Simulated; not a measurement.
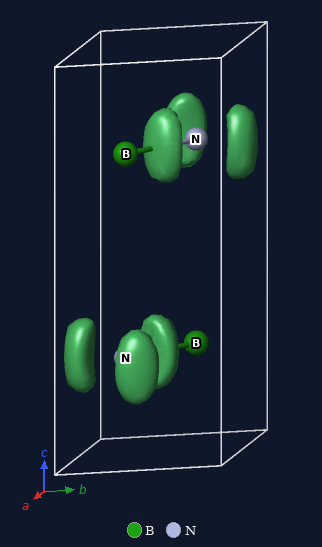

Figure. BN. Isosurface of the ELF at 0.85 (green), seen slightly off an axis. Core shells and regions of very low density are left out. Sticks mark near contacts.

Space group P6₃/mmc; a generated structure, not necessarily the stable one; computed pressure about 4 GPa in this cell.

The calculation used DFT PBE+D3(BJ), scalar-relativistic, plane waves, PAW.

Core electrons are frozen (PAW), and the valence fields are smoothed inside the atomic spheres.

> Describe the localisation domains.

At this value the surface marks out six regions between bonded B–N atoms (shared pairs), counted in one cell of 4 atoms. Regions shared between cells count once.

Values along the shortest contacts:
B–N (1.44 Å): the ELF peaks at about 0.95 between the atoms: a polar covalent bond.

> Metal or insulator at this level of theory?

It is gapped, with a Kohn–Sham gap of 4.1 eV on the k-point mesh, an upper bound to the gap of this method.

Cost: the PBE+D3(BJ) cell relaxation behind this (4 atoms in its input) took 1.6 s of wall time on 8 threads of Intel Xeon Platinum 8488C (Sapphire Rapids), with a peak memory of 0.39 GiB. The host was shared, so the time is rough. The program was a development build.
